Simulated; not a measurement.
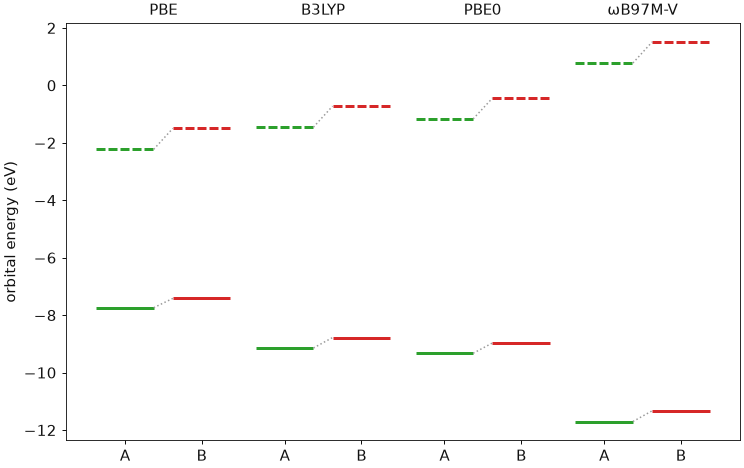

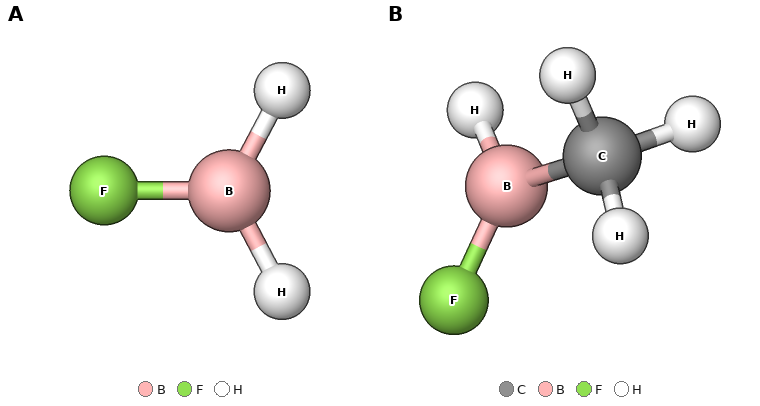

One change: A, BH₂F (SMILES BF), becomes B, CH₄BF (SMILES CBF). H on B is replaced by CH₃. HOMO (solid) and LUMO (dashed) computed in def2-TZVPP at PBE0-D4/def2-TZVP geometries, both minima by their frequencies, gas phase. Empty levels above zero depend strongly on the basis.

What does the change do to HOMO and LUMO?

Answer. PBE: the HOMO rises by 0.33 eV, the LUMO rises by 0.73 eV, and the separation goes from 5.51 to 5.92 eV. B3LYP: the HOMO rises by 0.37 eV, the LUMO rises by 0.73 eV, and the separation goes from 7.69 to 8.06 eV. PBE0: the HOMO rises by 0.36 eV, the LUMO rises by 0.72 eV, and the separation goes from 8.16 to 8.52 eV. ωB97M-V: the HOMO rises by 0.37 eV, the LUMO rises by 0.73 eV, and the separation goes from 12.48 to 12.84 eV.

Do the functionals agree on the effect?

Answer. They agree on the direction for both levels; the HOMO shift lies between 0.33 and 0.37 eV and the LUMO shift between 0.72 and 0.73 eV, while the separations themselves differ by up to 7.0 eV between functionals.
